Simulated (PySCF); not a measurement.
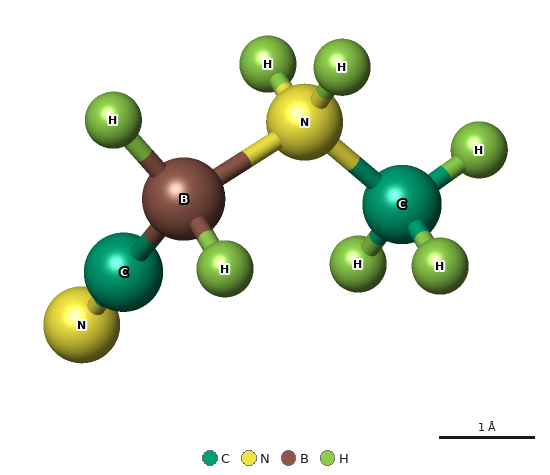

Starting structure of C$_{2}$H$_{7}$BN$_{2}$. A ball-and-stick model, seen from a free direction.

The start comes from GFN2-xTB.

Level of theory: PBE0-D3(BJ)/def2-SVP geometry optimisation, gas phase in PySCF 2.14.0, density-fitted response routines.

```xyz
12

C    -1.2400   -0.5774   -0.2993
N    -0.4135    0.1094    0.6930
B     0.9055    0.8630    0.0642
C     1.7504   -0.2740   -0.5655
N     2.3470   -1.1463   -1.0188
H    -1.6046    0.1482   -1.0239
H    -0.6237   -1.3041   -0.8259
H    -2.0885   -1.0877    0.1605
H    -0.0636   -0.5574    1.3771
H    -0.9546    0.8173    1.1825
H     1.4702    1.3719    0.9828
H     0.5165    1.6364   -0.7528
```

> Predict the outcome.

The largest move after the best rigid fit is that of N5, 0.040 Å. Largest moves by element: N 0.040 Å, H 0.038 Å, C 0.034 Å, B 0.012 Å. Among the contacts that change: B3–H11 1.192 → 1.220 Å, B3–C4 1.550 → 1.577 Å, N2–B3 1.644 → 1.621 Å, C4–N5 1.150 → 1.161 Å. Among the angles between lasting bonds that change: H9–N2–H10 108.4° → 105.9°. Over 3 geometry steps the energy falls by 0.052 eV. The largest force component goes from 1.1 to 0.0093 eV/Å.

The structure at the end:

```xyz
12

C    -1.2477   -0.5826   -0.3039
N    -0.4011    0.1095    0.6804
B     0.9034    0.8555    0.0727
C     1.7812   -0.2813   -0.5776
N     2.3727   -1.1657   -1.0429
H    -1.6061    0.1525   -1.0350
H    -0.6320   -1.3228   -0.8308
H    -2.1008   -1.0788    0.1797
H    -0.0833   -0.5521    1.3924
H    -0.9418    0.8187    1.1783
H     1.4623    1.3922    1.0145
H     0.4944    1.6542   -0.7539
```

The PBE0-D3(BJ)/def2-SVP geometry optimisation behind this (12 atoms in its input) took 11 s of wall time on one thread (processor not recorded).
